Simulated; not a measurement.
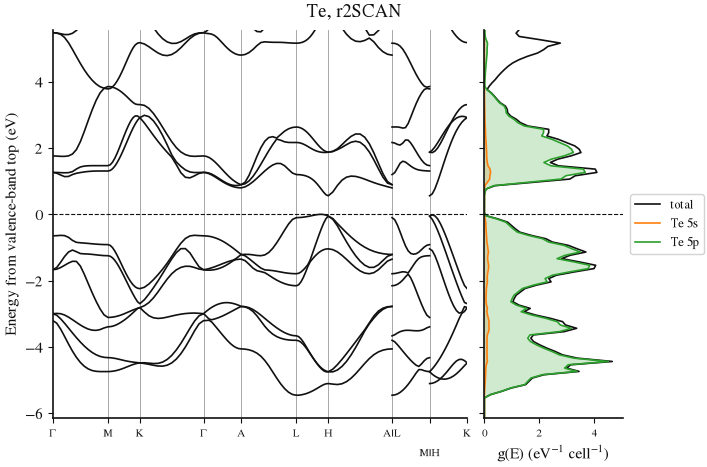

Band structure and density of states. Energies are counted from the top of the valence band. The partial curves are projected on Löwdin-orthogonalised atomic shells.

What lattice type does the k path imply?

A hexagonal (primitive) lattice: the path Γ–M–K–Γ–A–L–H–A|L–M|H–K runs through the special points of its Brillouin zone.

The input:

```
crystal:
  lattice:
    - [4.6304222369, 0.0, 0.0]
    - [-2.3152111184, 4.0100632874, 0.0]
    - [0.0, 0.0, 5.8963974733]
  atoms:
    - { symbol: Te, position: [0.2531881579, 0.0, 0.8333333333] }
    - { symbol: Te, position: [0.0, 0.2531881579, 0.1666666667] }
    - { symbol: Te, position: [0.7468118421, 0.7468118421, 0.5] }
basis:
  ecutwfc: 500
  ecutrho_ratio: 4
kpoints:
  mp_grid: { grid: [12, 12, 8] }
  band_path:
    path:
      - [[0.0, 0.0, 0.0], [0.5, 0.0, 0.0], [0.33333333, 0.33333333, 0.0], [0.0, 0.0, 0.0], [0.0, 0.0, 0.5], [0.5, 0.0, 0.5], [0.33333333, 0.33333333, 0.5], [0.0, 0.0, 0.5]]
      - [[0.5, 0.0, 0.5], [0.5, 0.0, 0.0]]
      - [[0.33333333, 0.33333333, 0.5], [0.33333333, 0.33333333, 0.0]]
    npoints: 14
hamiltonian:
  xc: r2scan
scf:
  occupations: { method: gaussian, width: 0.05 }
  n_extra_bands: 11
output:
  forces: true
  stress: true
  eigenvalues: true
  populations: true
  dos: { projected: true, de: 0.02, nscf_kmesh: { grid: [18, 18, 12] } }
  bader: false
```

Is there a gap? Give its size, its kind and where the band edges lie.

The material is gapped. The gap along this path is 0.56 eV, from the valence-band top between L and H to the conduction-band bottom at H; the smallest direct gap, at H, is only slightly larger at 0.61 eV.

How wide is the upper valence band?

The upper group of valence states starts about 5.4 eV under the valence-band top, with a gap beneath it; it holds about 12 electrons a cell.

What are the direct gaps at L, M and H?

The direct gaps are 1.30 eV at L, 2.22 eV at M and 0.61 eV at H.

Spin-orbit coupling is left out, which matters for Te.

Run time: a run of the r2SCAN single point behind this (3 atoms in its input) took 1.9 min on 4 threads (processor not recorded). The program was a development build.
